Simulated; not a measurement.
**Single-point calculation of CH4O**

The run: single-point calculation of CH4O. Method and program: HF/LANL2DZ, UHF.

A bond length was changed on purpose from its optimised value.

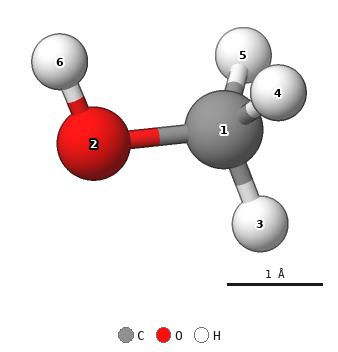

*The input geometry (ball-and-stick view, seen at a tilt; atoms are numbered from 1 in the order of the input).*

**Input file**
```yaml
crystal:
  periodic: [false, false, false]
  atoms:
    - symbol: C
      position_ang: [-0.051547, -0.359731, -0.122190]
    - symbol: O
      position_ang: [-0.128147, 0.164169, 1.183610]
    - symbol: H
      position_ang: [-0.827847, -1.120731, -0.207390]
    - symbol: H
      position_ang: [0.915653, -0.835931, -0.325690]
    - symbol: H
      position_ang: [-0.272700, 0.554400, -1.043400]
    - symbol: H
      position_ang: [0.548953, 0.836169, 1.282610]
basis:
  gaussian: {orbitals: LANL2DZ.json}
magnetization: {spin_polarized: true, initial_magnetization: 0}
hamiltonian: {xc: hf}
```

Run on 1 thread of Arm Neoverse V2, 24 GiB of memory available, shared host.

Launched with:
```bash
dft run run.yaml --threads 1 --pin off --max-ram 2610MiB --events-out events.jsonl --progress --plain --runs-dir runs
```

**What the program printed**
```
Functional definition: HF
  name "HF"
  exchange = exact_x
  correlation = 0
336 factors; integrals over basis functions are off by at most 5.8e-4 eV
mean field evaluation 1: about -3127.5604 eV, gradient 1.8e1 eV
mean field evaluation 2: about -3127.5474 eV, gradient 1.8e1 eV
mean field evaluation 4: about -3129.0514 eV, gradient 1.4e0 eV
mean field evaluation 8: about -3129.0644 eV, gradient 2.6e-2 eV
mean field -3129.06439071 eV, -114.9909954027 hartree, gradient 2.3e-5 eV, S^2 0.000000; 0 other end points of the search recorded, 0 dependent functions left out
reference -3129.06439071 eV, -114.9909954027 hartree; 9, 9 occupied and 17, 17 virtual orbitals, 336 factors
Total energy: -3129.06439071 eV, -114.9909954027 hartree
```

**Summary**

| quantity | value |
| --- | --- |
| outcome | converged |
| total energy | −114.990995 hartree |
| basis functions | 26 |
| SCF solution under orbital rotations | stable |
| peak memory | 0.083 GiB |

Timing: the run behind this (6 atoms in its input) took 0.12 s on one thread of Arm Neoverse V2. The machine was shared, so the time is rough. The program was a development build.
